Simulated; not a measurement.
A series of calculations on SiH4S and related structures

## 1. Relaxation

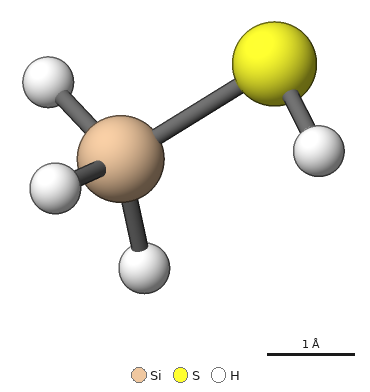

This is the input geometry for a relaxation of SiH$_{4}$S. Style: ball-and-stick. Shown at a tilt.

Method: RKS PBE0-D4/def2-TZVP.

Input
```yaml
crystal:
  periodic: [false, false, false]
  atoms:
    - {symbol: Si, position_ang: [0.836720, 1.069009, 0.160500]}
    - {symbol: S, position_ang: [1.538877, -0.655121, 1.190035]}
    - {symbol: H, position_ang: [0.738854, 0.851148, -1.307080]}
    - {symbol: H, position_ang: [-0.491475, 1.520420, 0.653244]}
    - {symbol: H, position_ang: [1.836579, 2.133836, 0.424441]}
    - {symbol: H, position_ang: [0.485705, -1.389870, 0.781169]}
basis:
  gaussian: {orbitals: def2-TZVP}
hamiltonian: {xc: pbe0, dispersion: d4}
relax: {f_tol: 0.005, max_steps: 200}
```

Run as
```bash
dft run in.yaml --threads 2 --pin off --events-out ev --progress --plain --max-ram 4352MiB
```

Q: Predict the outcome.

A: The energy falls by 0.14 kcal/mol in 4 accepted moves (5 points after the start). The largest force component goes from 0.33 to 0.00096 eV/Å. The line search rejected the trial step at point 1 of the run, counted from 0. H6 moves most after the best rigid fit: 0.040 Å. By element the largest moves are H 0.040 Å, Si 0.023 Å, S 0.016 Å. Some distances before and after: Si1–S2 2.127 → 2.137 Å. Among the angles between lasting bonds that change: Si1–S2–H6 92.1° → 94.7°. The run took 7.5 s on 2 threads of Arm Neoverse V2, on a shared host.

The structure at the end:

```xyz
6

Si    0.8319    1.0889    0.1507
S     1.5270   -0.6498    1.1810
H     0.7374    0.8558   -1.3127
H    -0.4955    1.5268    0.6518
H     1.8477    2.1310    0.4323
H     0.4967   -1.4234    0.7992
```

## 2. Relaxation

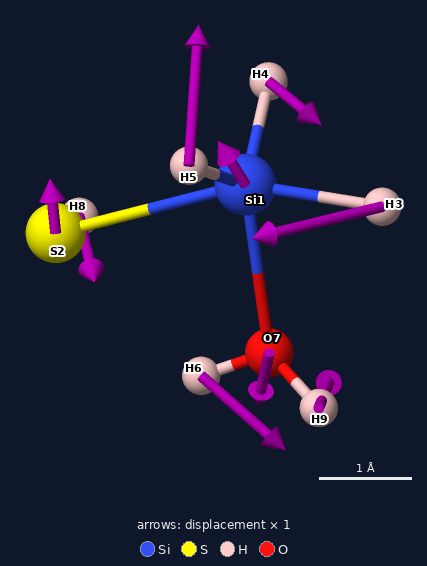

A relaxation of SiH₆SO (started from a transition state, displaced along its imaginary mode). The starting structure is drawn; purple arrows show the displacements, at their true length. The two geometries are superimposed by the best rigid fit.

The picture is a ball-and-stick view, seen at a tilt.

Level of theory: RKS PBE0-D4/def2-TZVP. (force threshold 0.005 eV/Å; at most 200 steps)

> Atoms of which element are displaced furthest, and by how much?

Hydrogen: up to 1.69 Å, against 0.88 Å for oxygen.

> Describe the change and its energy.

The energy falls by 55.1 kcal/mol in 51 accepted moves (59 points after the start). Largest force component: 14 eV/Å at the start, 0.0026 eV/Å at the end. The line search rejected the trial steps at points 12, 29, 32, 35, 42, 44, 52, 53 of the run, counted from 0. The atom that moves furthest after the best rigid fit is H3 (1.69 Å). By element the largest moves are H 1.69 Å, O 0.88 Å, Si 0.63 Å, S 0.61 Å. Near-neighbour distances that change, for instance: Si1–O7 1.993 → 3.367 Å, H6–O7 0.790 → 0.960 Å, Si1–S2 2.291 → 2.127 Å, Si1–H3 1.570 → 1.487 Å. Bonds break, among them: Si1–O7 (1.99 → 3.37 Å). Bond angles that change, for instance: S2–Si1–H3 157.1° → 112.4°, S2–Si1–H5 89.0° → 105.8°, S2–Si1–H4 96.4° → 112.4°. Among other motions, groups turn about Si1–S2 by about 20°. Cost: 2.3 min on 2 threads of Arm Neoverse V2 (shared host).

## 3. Reaction

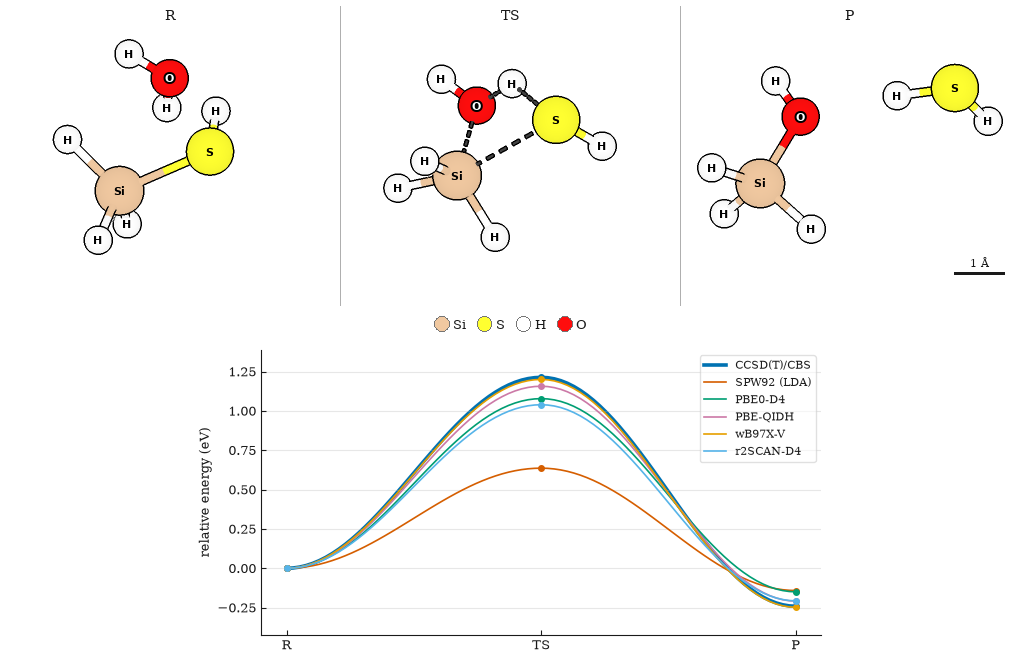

A reaction step of SiH₆SO, with its energy diagram. The picture is a ball-and-stick view, seen at a tilt. Dashed sticks mark bonds that form or break.

Stationary points at PBE0-D4/def2-TZVP, single-point energies with CCSD(T)/CBS, SPW92 (LDA), PBE0-D4, PBE-QIDH, wB97X-V, r2SCAN-D4 (def2-TZVPP where no basis is named). The energies are electronic, without zero-point or thermal terms, and both ends are the minima reached downhill from the saddle, with any fragments still in contact. CCSD(T)/CBS stands for a frozen-core estimate: MP2 correlation extrapolated from def2-TZVPP and def2-QZVPP, CCSD(T) minus MP2 from the smaller set.

Q: Describe the step and its energetics.

A: Counted by bonded pieces, R holds H₂O + SiH₄S and P holds H₂S + SiH₄O. From R over the saddle to P, bonds form: O–Si (3.37 → 1.85 → 1.66 Å), H–S (3.93 → 1.88 → 1.35 Å). Bonds break: S–Si (2.13 → 2.51 → 4.51 Å), H–O (0.96 → 1.05 → 2.17 Å). The saddle has one imaginary mode, 261i cm⁻¹. With CCSD(T)/CBS the barrier is 1.21 eV from R and 1.45 eV from P, and P lies 0.24 eV below R.

```csv
level,barrier from R (eV),barrier from P (eV),P less R (eV)
CCSD(T)/CBS,1.21,1.45,−0.24
SPW92 (LDA),0.64,0.78,−0.14
PBE0-D4,1.08,1.23,−0.15
PBE-QIDH,1.16,1.37,−0.21
wB97X-V,1.20,1.45,−0.25
r2SCAN-D4,1.04,1.25,−0.21
```

Against CCSD(T)/CBS, wB97X-V comes closest on the barrier from R (−0.01 eV) and SPW92 (LDA) misses most (−0.58 eV).

Limits of the set-up: the start holds two separate molecules, 2.2 Å apart at their closest, whose relative position is a soft coordinate.

## 4. Reaction

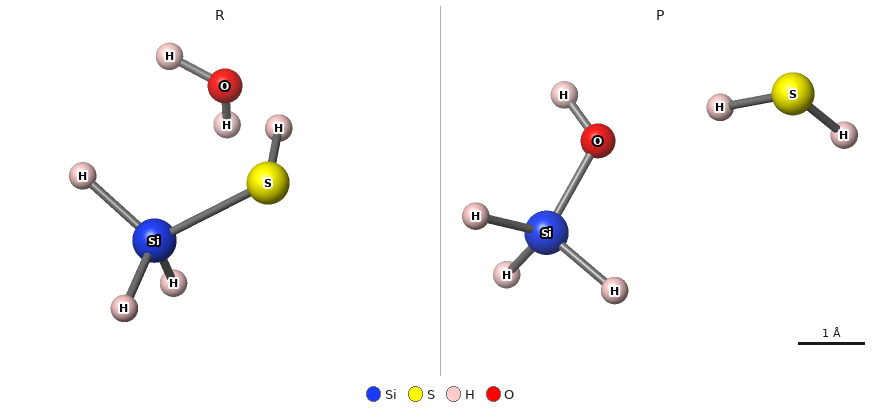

Reactant (R) and product (P) of one elementary step of SiH₆SO. A ball-and-stick model, seen at a tilt.

Stationary points at PBE0-D4/def2-TZVP, single-point energies with wB97X-V (def2-TZVPP where no basis is named). The energies are electronic, without zero-point or thermal terms, and both ends are the minima reached downhill from the saddle, with any fragments still in contact.

### What is the transition state like, and how high is the barrier?

Counted by bonded pieces, R holds H₂O + SiH₄S and P holds H₂S + SiH₄O. From R over the saddle to P, bonds form: O–Si (3.37 → 1.85 → 1.66 Å), H–S (3.93 → 1.88 → 1.35 Å). Bonds break: S–Si (2.13 → 2.51 → 4.51 Å), H–O (0.96 → 1.05 → 2.17 Å). The saddle has one imaginary mode, 261i cm⁻¹. With wB97X-V the barrier is 27.7 kcal/mol from R and 33.4 kcal/mol from P, and P lies 5.7 kcal/mol below R.

The saddle point in the same view, with dashed sticks for the bonds that form or break:

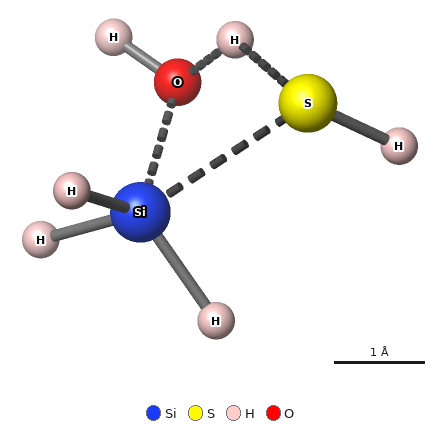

Limits of the set-up: the start holds two separate molecules, 2.2 Å apart at their closest, whose relative position is a soft coordinate.
